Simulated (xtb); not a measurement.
**BSiH₄SOF: frequency calculation**

The run: frequency calculation of BSiH₄SOF, SMILES OB(F)[SiH2]S. Method and program: GFN1-xTB (xtb 6.7.1).

The geometry was optimised with GFN1-xTB.

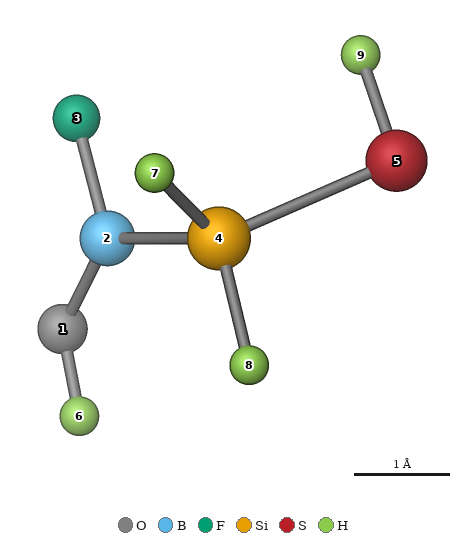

*The input geometry (ball-and-stick view, seen at a tilt; atoms are numbered from 1 in the order of the input).*

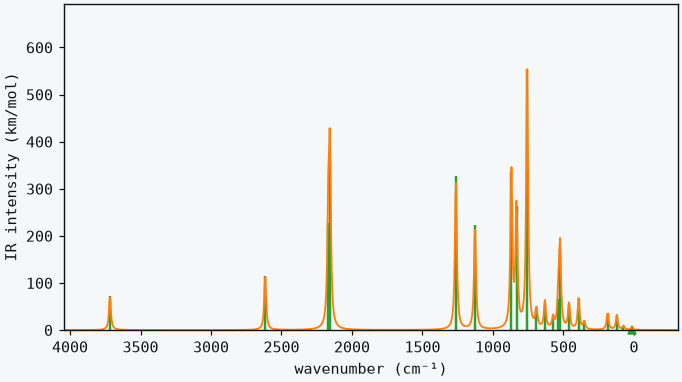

*Harmonic infrared spectrum, unscaled: sticks (degenerate modes added up, dark ones marked on the axis) with a Lorentzian envelope of 16 cm⁻¹ full width, scaled to the tallest stick.*

21 modes from 14 to 3717 cm⁻¹, none imaginary. The strongest line is at 758 cm⁻¹ (554 km/mol).

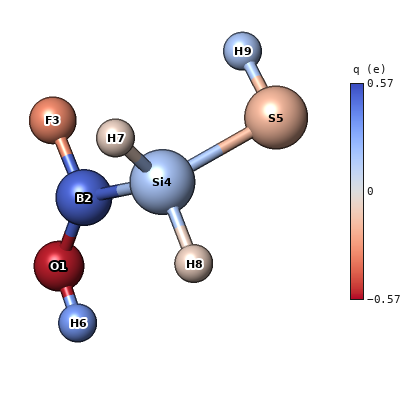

*Mulliken charges, as the colour of each atom (ball-and-stick view, seen at a tilt; atoms are numbered from 1 in the order of the input).*

By element: O −0.54, B +0.50, F −0.32, Si +0.18, S −0.18 and H −0.08 to +0.35 e.

The input and output of the run follow.

**Input (struc.tmol)**
```
$coord
      3.172944649553     -0.901777306671      2.796983637059  o
      2.003827788031     -0.041025954166      0.672836986673  b
      3.306132546817      1.901990447175     -0.432690590756  f
     -1.285164942835     -0.758573860947     -1.051651485615  si
     -3.800598284586      2.240364807050     -0.663879684842  s
      2.400689171463     -2.268238267388      3.699535731441  h
     -0.823391467022     -1.403461798237     -3.695246053138  h
     -2.666460253631     -2.888786532193      0.025983734214  h
     -2.307960310528      4.119489568117     -1.351853377774  h
$end
```

**File xcontrol**
```
$hess
   sccacc=0.005
$end
```

Launch command:
```bash
xtb struc.tmol --hess --input xcontrol --gfn 1 -P 1 > out.txt 2> xtb.err
```

**Output**
```
* xtb version 6.7.1
   ID    Z sym.   atoms
    1    8 o      1
    2    5 b      2
    3    9 f      3
    4   14 si     4
    5   16 s      5
    6    1 h      6-9

           -------------------------------------------------
          |                Calculation Setup                |
           -------------------------------------------------

          program call               : xtb struc.tmol --hess --input xcontrol --gfn 1 -P 1
          coordinate file            : struc.tmol
          omp threads                :                     1

           -------------------------------------------------
          |                 G F N 1 - x T B                 |
           -------------------------------------------------

      * Hamiltonian:
        H0-scaling (s, p, d)           1.850000    2.250000    2.000000
        zeta-weighting                 0.000000
      * Dispersion:
        s8                             2.400000
        a1                             0.630000
        a2                             5.000000
        s9                             0.000000
      * Repulsion:
        kExp                           1.500000
        rExp                           1.000000
      * Coulomb:
        alpha                          2.000000
        third order                    atomic
        anisotropic                    false
      * Halogen bond correction:
        rad-scale                      1.300000
        damping                        0.440000

          ...................................................
          :                      SETUP                      :
          :.................................................:
          :  # basis functions                  40          :
          :  # atomic orbitals                  38          :
          :  # shells                           20          :
          :  # electrons                        30          :
          :  # halogen bonds                     0          :
          :  max. iterations                   250          :
          :  Hamiltonian                  GFN1-xTB          :
          :  restarted?                      false          :
          :  GBSA solvation                  false          :
          :  PC potential                    false          :
          :  electronic temp.          300.0000000     K    :
          :  accuracy                    1.0000000          :
          :  -> integral cutoff          0.2500000E+02      :
          :  -> integral neglect         0.1000000E-07      :
          :  -> SCF convergence          0.1000000E-05 Eh   :
          :  -> wf. convergence          0.2000000E-04 e    :
          :  Broyden damping             0.4000000          :
          :  net charge                          0          :
          :  unpaired electrons                  0          :
          ...................................................

 iter      E             dE          RMSdq      gap      omega  full diag
   1    -19.1278051 -0.191278E+02  0.645E+00    4.64       0.0  T
   2    -19.1949814 -0.671763E-01  0.360E+00    4.45       1.0  T
   3    -19.1960068 -0.102537E-02  0.108E+00    4.27       1.0  T
   4    -19.1968213 -0.814478E-03  0.222E-01    4.38       1.0  T
   5    -19.1972534 -0.432078E-03  0.507E-02    4.34       1.0  T
   6    -19.1972606 -0.721411E-05  0.170E-02    4.35       2.0  T
   7    -19.1972621 -0.150254E-05  0.965E-03    4.35       3.5  T
   8    -19.1972629 -0.803237E-06  0.180E-03    4.35      18.5  T
   9    -19.1972629 -0.193477E-07  0.990E-04    4.35      33.7  T
  10    -19.1972629 -0.872584E-08  0.485E-05    4.35     687.0  T
  11    -19.1972629 -0.724398E-11  0.312E-05    4.35    1067.6  T

   *** convergence criteria satisfied after 11 iterations ***

         #    Occupation            Energy/Eh            Energy/eV
      -------------------------------------------------------------
         1        2.0000           -0.8717020             -23.7202
       ...           ...                  ...                  ...
         9        2.0000           -0.5411611             -14.7257
        10        2.0000           -0.5167466             -14.0614
        11        2.0000           -0.5165602             -14.0563
        12        2.0000           -0.4714179             -12.8279
        13        2.0000           -0.4635818             -12.6147
        14        2.0000           -0.4470940             -12.1660
        15        2.0000           -0.4190964             -11.4042 (HOMO)
        16                         -0.2592264              -7.0539 (LUMO)
        17                         -0.1882269              -5.1219
        18                         -0.1738948              -4.7319
        19                         -0.1581424              -4.3033
        20                         -0.1362859              -3.7085
       ...                                ...                  ...
        38                          1.4361440              39.0795
      -------------------------------------------------------------
                  HL-Gap            0.1598700 Eh            4.3503 eV
             Fermi-level           -0.3391614 Eh           -9.2291 eV

 SCC (total)                   0 d,  0 h,  0 min,  0.019 sec
 SCC setup                      ...        0 min,  0.000 sec (  0.717%)
 Dispersion                     ...        0 min,  0.000 sec (  0.710%)
 classical contributions        ...        0 min,  0.000 sec (  0.133%)
 integral evaluation            ...        0 min,  0.004 sec ( 23.052%)
 iterations                     ...        0 min,  0.005 sec ( 27.431%)
 molecular gradient             ...        0 min,  0.009 sec ( 46.222%)
 printout                       ...        0 min,  0.000 sec (  1.660%)

         :::::::::::::::::::::::::::::::::::::::::::::::::::::
         ::                     SUMMARY                     ::
         :::::::::::::::::::::::::::::::::::::::::::::::::::::
         :: total energy             -19.093533484279 Eh    ::
         :: gradient norm              0.000080327873 Eh/a0 ::
         :: HOMO-LUMO gap              4.350282918481 eV    ::
         ::.................................................::
         :: SCC energy               -19.197262908887 Eh    ::
         :: -> electrostatic           0.065849008034 Eh    ::
         :: repulsion energy           0.106784483568 Eh    ::
         :: dispersion energy         -0.003055058961 Eh    ::
         :: halogen bond corr.         0.000000000000 Eh    ::
         :: add. restraining           0.000000000000 Eh    ::
         :: total charge              -0.000000000000 e     ::
         :::::::::::::::::::::::::::::::::::::::::::::::::::::

           -------------------------------------------------
          |                Numerical Hessian                |
           -------------------------------------------------
step length          :   0.00500
SCC accuracy         :   0.00500
Hessian scale factor :   1.00000
frozen atoms in %    :   0.00000    0
RMS gradient         :   0.00008
estimated CPU  time      0.01 min

writing file <hessian>.

 projected vibrational frequencies (cm⁻¹)
eigval :       -0.00    -0.00    -0.00     0.00     0.00     0.00
eigval :       13.85    74.76   121.82   187.25   352.23   392.82
eigval :      460.70   524.61   535.90   574.08   631.69   691.53
eigval :      757.80   833.26   869.52  1127.52  1263.24  2156.51
eigval :     2167.93  2615.74  3716.72
           -------------------------------------------------
          |                Property Printout                |
           -------------------------------------------------

    * Orbital Energies and Occupations

         #    Occupation            Energy/Eh            Energy/eV
      -------------------------------------------------------------
         1        2.0000           -0.8717019             -23.7202
       ...           ...                  ...                  ...
         3        2.0000           -0.7891431             -21.4737
         4        2.0000           -0.6505389             -17.7021
         5        2.0000           -0.6283431             -17.0981
         6        2.0000           -0.5766273             -15.6908
         7        2.0000           -0.5637790             -15.3412
         8        2.0000           -0.5503197             -14.9750
         9        2.0000           -0.5411611             -14.7257
        10        2.0000           -0.5167466             -14.0614
        11        2.0000           -0.5165601             -14.0563
        12        2.0000           -0.4714179             -12.8279
        13        2.0000           -0.4635818             -12.6147
        14        2.0000           -0.4470940             -12.1660
        15        2.0000           -0.4190966             -11.4042 (HOMO)
        16                         -0.2592268              -7.0539 (LUMO)
        17                         -0.1882269              -5.1219
        18                         -0.1738948              -4.7319
        19                         -0.1581424              -4.3033
        20                         -0.1362859              -3.7085
        21                         -0.1240696              -3.3761
        22                         -0.0929751              -2.5300
        23                         -0.0640197              -1.7421
        24                         -0.0593834              -1.6159
        25                         -0.0559671              -1.5229
        26                         -0.0465348              -1.2663
       ...                                ...                  ...
        38                          1.4361440              39.0795
      -------------------------------------------------------------
                  HL-Gap            0.1598698 Eh            4.3503 eV
             Fermi-level           -0.3391617 Eh           -9.2291 eV

  Mulliken/CM5 charges         n(s)   n(p)   n(d)
     1o    -0.54275 -0.68187   1.673  4.869  0.000
     2b     0.49556  0.37612   0.929  1.575  0.000
     3f    -0.32380 -0.27430   1.811  5.513  0.000
     4si    0.18249  0.00082   1.280  1.875  0.663
     5s    -0.17831 -0.21971   1.877  4.310 -0.009
     6h     0.35032  0.53304   0.650  0.000  0.000
     7h    -0.07498  0.01264   1.075  0.000  0.000
     8h    -0.08302  0.00512   1.083  0.000  0.000
     9h     0.17450  0.24815   0.826  0.000  0.000

Wiberg/Mayer (AO) data.
largest (>0.10) Wiberg bond orders for each atom

 ---------------------------------------------------------------------------
     #   Z sym  total        # sym  WBO       # sym  WBO       # sym  WBO
 ---------------------------------------------------------------------------
     1   8 o    2.124 --     2 b    1.163     6 h    0.863
     2   5 b    3.117 --     1 o    1.163     3 f    0.952     4 si   0.911
     3   9 f    1.090 --     2 b    0.952
     4  14 si   4.372 --     5 s    1.419     8 h    0.930     7 h    0.926
                             2 b    0.911
     5  16 s    2.396 --     4 si   1.419     9 h    0.903
     6   1 h    0.891 --     1 o    0.863
     7   1 h    0.990 --     4 si   0.926
     8   1 h    0.988 --     4 si   0.930
     9   1 h    0.974 --     5 s    0.903
 ---------------------------------------------------------------------------

Topologies differ in total number of bonds
Writing topology from bond orders to xtbtopo.mol

 dipole moment from electron density (au)
     X       Y       Z
  -0.4030  -0.5569   0.3521  total (Debye):    1.963

           -------------------------------------------------
          |               Frequency Printout                |
           -------------------------------------------------
 projected vibrational frequencies (cm⁻¹)
eigval :       -0.00    -0.00    -0.00     0.00     0.00     0.00
eigval :       13.85    74.76   121.82   187.25   352.23   392.82
eigval :      460.70   524.61   535.90   574.08   631.69   691.53
eigval :      757.80   833.26   869.52  1127.52  1263.24  2156.51
eigval :     2167.93  2615.74  3716.72
 reduced masses (amu)
   1: 20.95   2: 21.37   3: 23.72   4: 20.61   5: 26.49   6: 20.98   7: 19.49   8: 21.56
Molecule has no symmetry elements
It seems to be the C1 point group
   9: 15.28  10:  3.94  11: 19.77  12:  9.16  13:  8.52  14:  2.71  15:  5.60  16: 18.63
  17: 25.02  18:  2.76  19:  4.18  20:  5.48  21:  1.93  22: 11.87  23: 12.47  24:  1.94
  25:  1.72  26:  1.94  27:  1.89
 IR intensities (km·mol⁻¹)
   1:  1.13   2:  0.07   3:  0.14   4:  0.32   5:  0.26   6:  0.26   7:  5.94   8:  8.37
   9: 31.48  10: 36.71  11: 17.32  12: 66.12  13: 54.31  14:172.03  15: 65.08  16: 23.39
  17: 58.76  18: 41.78  19:553.95  20:262.72  21:334.72  22:222.19  23:327.06  24:358.13
  25:227.67  26:115.50  27: 72.14
 Raman intensities (Ä⁴*amu⁻¹)
   1:  0.00   2:  0.00   3:  0.00   4:  0.00   5:  0.00   6:  0.00   7:  0.00   8:  0.00
   9:  0.00  10:  0.00  11:  0.00  12:  0.00  13:  0.00  14:  0.00  15:  0.00  16:  0.00
  17:  0.00  18:  0.00  19:  0.00  20:  0.00  21:  0.00  22:  0.00  23:  0.00  24:  0.00
  25:  0.00  26:  0.00  27:  0.00
 output can be read by thermo (or use thermo option).
 writing <g98.out> molden fake output.
 recommended (thermochemical) frequency scaling factor: 1.0
           -------------------------------------------------
          |             Thermodynamic Functions             |
           -------------------------------------------------

c1  symmetry found (for desy threshold:  0.10E+00) used in thermo

          ...................................................
          :                      SETUP                      :
          :.................................................:
          :  # frequencies                          21      :
          :  # imaginary freq.                       0      :
          :  linear?                             false      :
          :  only rotor calc.                    false      :
          :  symmetry                               c1      :
          :  rotational number                       1      :
          :  scaling factor                  1.0000000      :
          :  rotor cutoff                   50.0000000 cm⁻¹ :
          :  imag. cutoff                  -20.0000000 cm⁻¹ :
          :.................................................:

    mode    ω/cm⁻¹     T·S(HO)/kcal·mol⁻¹    T·S(FR)/kcal·mol⁻¹   T·S(vib)
   ------------------------------------------------------------------------
       1     13.85    -2.19556 (  0.59%)    -1.43545 ( 99.41%)    -1.43990
       2     74.76    -1.19971 ( 83.33%)    -0.93711 ( 16.67%)    -1.15594
       3    121.82    -0.91569 ( 97.24%)    -0.79257 (  2.76%)    -0.91229
       4    187.25    -0.67228 ( 99.49%)    -0.66528 (  0.51%)    -0.67225
   ------------------------------------------------------------------------

   temp. (K)  partition function   enthalpy   heat capacity  entropy
                                   cal/mol     cal/K/mol   cal/K/mol   J/K/mol
 298.15  VIB   455.                 3136.890     18.520     19.989
         ROT  0.252E+06              888.752      2.981     27.696
         INT  0.114E+09             4025.643     21.501     47.685
         TR   0.112E+28             1481.254      4.968     39.984
         TOT                        5506.8964    26.4694    87.6691   366.8076

       T/K    H(0)-H(T)+PV         H(T)/Eh          T*S/Eh         G(T)/Eh
   ------------------------------------------------------------------------
    298.15    0.877580E-02    0.544975E-01    0.416544E-01    0.128430E-01
   ------------------------------------------------------------------------

         :::::::::::::::::::::::::::::::::::::::::::::::::::::
         ::                  THERMODYNAMIC                  ::
         :::::::::::::::::::::::::::::::::::::::::::::::::::::
         :: total free energy         -19.080690450620 Eh   ::
         ::.................................................::
         :: total energy              -19.093533484287 Eh   ::
         :: zero point energy           0.045721662492 Eh   ::
         :: G(RRHO) w/o ZPVE           -0.032878628825 Eh   ::
         :: G(RRHO) contrib.            0.012843033667 Eh   ::
         :::::::::::::::::::::::::::::::::::::::::::::::::::::

           -------------------------------------------------
          | TOTAL ENERGY              -19.093533484287 Eh   |
          | TOTAL ENTHALPY            -19.039036023739 Eh   |
          | TOTAL FREE ENERGY         -19.080690450620 Eh   |
          | GRADIENT NORM               0.000080427722 Eh/α |
          | HOMO-LUMO GAP               4.350278276834 eV   |
           -------------------------------------------------

------------------------------------------------------------------------
------------------------------------------------------------------------
 total:
 *  cpu-time:     0 d,  0 h,  0 min,  0.877 sec
 * ratio c/w:     0.995 speedup
 SCF:
 *  cpu-time:     0 d,  0 h,  0 min,  0.019 sec
 * ratio c/w:     0.993 speedup
 analytical hessian:
 *  cpu-time:     0 d,  0 h,  0 min,  0.845 sec
 * ratio c/w:     0.995 speedup
```

**File vibspectrum**
```
$vibrational spectrum
#  mode     symmetry     wave number   IR intensity    selection rules
#                         cm**(-1)      (km*mol⁻¹)        IR
     1                      -0.00         0.00000          -
     2                      -0.00         0.00000          -
     3                      -0.00         0.00000          -
     4                       0.00         0.00000          -
     5                       0.00         0.00000          -
     6                       0.00         0.00000          -
     7        a             13.85         5.93910         YES
     8        a             74.76         8.37406         YES
     9        a            121.82        31.47685         YES
    10        a            187.25        36.70797         YES
    11        a            352.23        17.32023         YES
    12        a            392.82        66.11859         YES
    13        a            460.70        54.31288         YES
    14        a            524.61       172.03314         YES
    15        a            535.90        65.07848         YES
    16        a            574.08        23.38603         YES
    17        a            631.69        58.76464         YES
    18        a            691.53        41.77893         YES
    19        a            757.80       553.95123         YES
    20        a            833.26       262.72267         YES
    21        a            869.52       334.71686         YES
    22        a           1127.52       222.19249         YES
    23        a           1263.24       327.05796         YES
    24        a           2156.51       358.12809         YES
    25        a           2167.93       227.66643         YES
    26        a           2615.74       115.49697         YES
    27        a           3716.72        72.14316         YES
$end
```

**Standard error**
```
normal termination of xtb
```

**Results in brief**

| quantity | value |
| --- | --- |
| outcome | converged |
| electrons treated | 30 |
| total energy | −19.093533 hartree |
| dispersion energy | −0.003055 hartree |
| basis functions | 40 |
| HOMO | −11.40 eV |
| LUMO | −7.05 eV |
| zero-point energy | 0.045722 hartree |
| dipole moment | 1.96 D |
| wavenumbers, lowest and highest | 14 and 3717 cm⁻¹ |
| hardware | 1 thread of Intel Xeon @ 2.70GHz, 189 GiB of memory available, shared host |
| wall time | 0.92 s |
| peak memory | 0.07 GiB |
